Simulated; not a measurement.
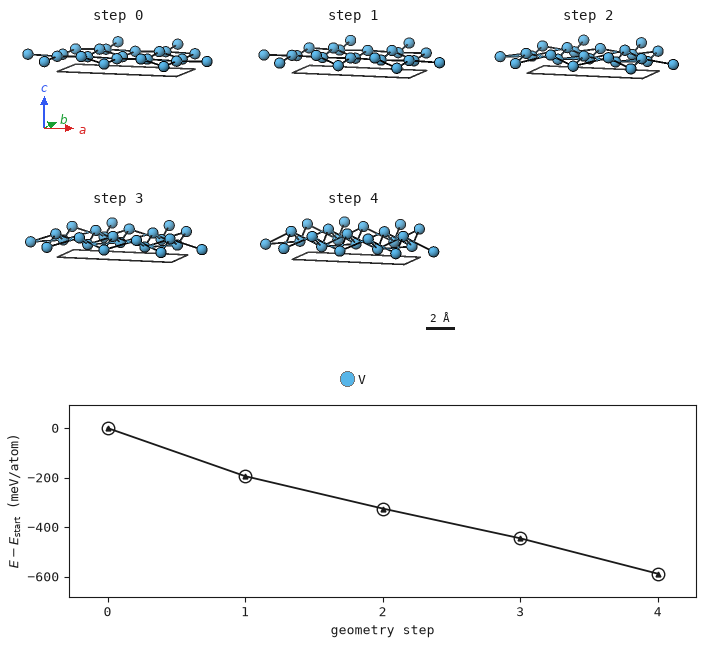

Frames of a relaxation of a free-standing layer of V (a generated structure, set up in P1) (coarse preliminary run), marked on the history of the run. The picture is a ball-and-stick view of the 2 × 1 repeat of the cell, outlined in the plane, without the vacuum, seen slightly off an axis.

Level of theory: DFT PBE, scalar-relativistic, plane waves, PAW.

Input
```yaml
crystal:
  lattice:
    - [4.5526926822, -0.0794087123, 0.0]
    - [-0.0794087123, 4.6197246696, 0.0]
    - [0.0, 0.0, 23.8]
  atoms:
    - { symbol: V, position: [-0.0064840214, 0.014810472, 0.2908346057] }
    - { symbol: V, position: [-0.0523771863, 0.4688537793, 0.2864348434] }
    - { symbol: V, position: [0.510781868, -0.0064298128, 0.2940018318] }
    - { symbol: V, position: [0.5480793397, 0.5227655615, 0.3051993076] }
  periodic: [true, true, false]
basis:
  ecutwfc: 420
kpoints:
  mp_grid: { grid: [6, 6, 1] }
hamiltonian:
  xc: pbe
scf:
  occupations: { method: gaussian, width: 0.2 }
  lower_state_search: "off"
output:
  forces: true
  stress: true
  eigenvalues: true
relax:
  adjacent_minimum: "off"
  f_tol: 0.025
  max_steps: 60
  cell: { stress_2d_tol: 0.08 }
```

Launched with:
```bash
dft run input.yaml --threads 1 --pin off --max-ram 2048MiB --backend cpu --events-out ev --progress --plain --runs-dir out
```

Q: Describe the path.

A: The run failed before the relaxation converged. After 4 geometry steps the energy has fallen by 588 meV per atom. The largest force component goes from 2.3 to 0.56 eV/Å. V1 moves most relative to the cell and the layer's centre: 0.64 Å at 20° to the normal (+c side). In the plane the drawn cell goes a 9.107 → 8.639 Å (−5.1 %), b 4.620 → 4.508 Å (−2.4 %). Among the contacts that change: V2–V4 1.898 → 2.420 Å, V2–V4 (another image) 2.773 → 2.314 Å, V1–V2 2.118 → 2.493 Å, V3–V4 2.204 → 2.500 Å. Among the angles between lasting bonds that change: V3–V1–V3 173.8° → 125.9°, V2–V1–V2 168.4° → 132.5°, V4–V3–V4 164.4° → 131.6°. Cost: 2.1 min on 1 thread of AMD EPYC 7B13 (Zen 3), with other jobs on the host, peak memory 0.7 GiB. From step 0 to 1: V1 moves most (0.15 Å), energy −194 meV per atom. From step 1 to 2: V1 moves most (0.19 Å), energy −131 meV per atom. From step 2 to 3: V1 moves most (0.20 Å), energy −120 meV per atom. From step 3 to 4: V2 moves most (0.19 Å), energy −143 meV per atom.
